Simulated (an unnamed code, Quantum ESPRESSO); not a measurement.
# 2H-WSSe, 1 layer: the dipole at a withheld member of a series

Method. Quantum ESPRESSO 7.5, PBE, GBRV ultrasoft. Cell and atoms are relaxed without a field with a D3(BJ) correction and then held. Sawtooth field with dipole correction, 17 Å of vacuum in the starting cell, Fermi-Dirac smearing of 0.002 Ry; bands along a path at each field. The series steps the field along the normal.

```tsv
field along the normal	dipole (e Å)
0 V/Å	−0.0367
0.05 V/Å	−0.0233
0.1 V/Å	−0.0100
0.2 V/Å	0.0166
0.3 V/Å	0.0433
```

To predict: What is the dipole at 0.4 V/Å?

By hand: The rows at 0.2 V/Å and 0.3 V/Å give a slope of (0.0433 − (0.0166))/(0.3 − (0.2)) = 0.267, so a straight line gives 0.0700 e Å. A parabola through these and the row at 0.1 V/Å gives 0.0701 e Å.

**Check.** 0.0700 e Å. The line misses by 0.0000 and the parabola by +0.0001 e Å. Both misses are under 5 % of the step from the nearer row.

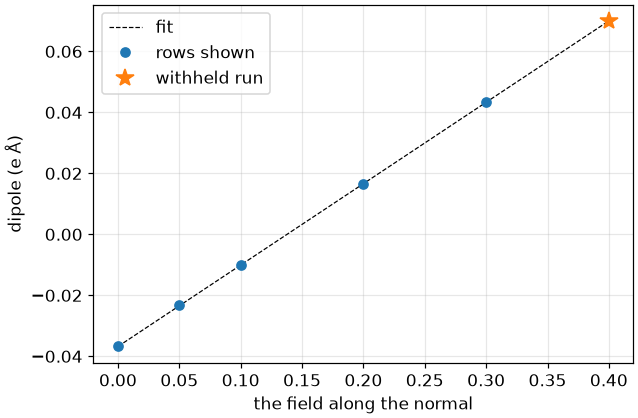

The rows shown, the fit and the withheld run.

**Limits.** Ions are held; semilocal gaps are too small; in strong fields empty levels can belong to the vacuum; one stacking. Members without a usable value, or on the other side of zero field or charge, are not listed.

Wall times in the study that this comes from, which may hold more runs than are used here (PBE, WSeS, 3 atoms), all on 4 MPI ranks of Arm Neoverse V2, shared host:

| program | run | k-mesh | cutoff | runs | wall time |
| --- | --- | --- | --- | --- | --- |
| Quantum ESPRESSO's pw.x | SCF | 12×12×1 | 40 Ry | 11 | 32 to 41 s each |
| Quantum ESPRESSO's pp.x | post-processing | – | – | 11 | 1.1 to 1.2 s each |
| Quantum ESPRESSO's pw.x | bands at fixed density | – | 40 Ry | 11 | 15 to 16 s each |

Each time is that of one step. Some steps read the files of earlier runs, which need not all be listed here.

[Logs are printed without paths, hosts, clocks, repeated set-up lines and the standing remarks that a program may print on its own settings, such as how far it seeks lower states.]
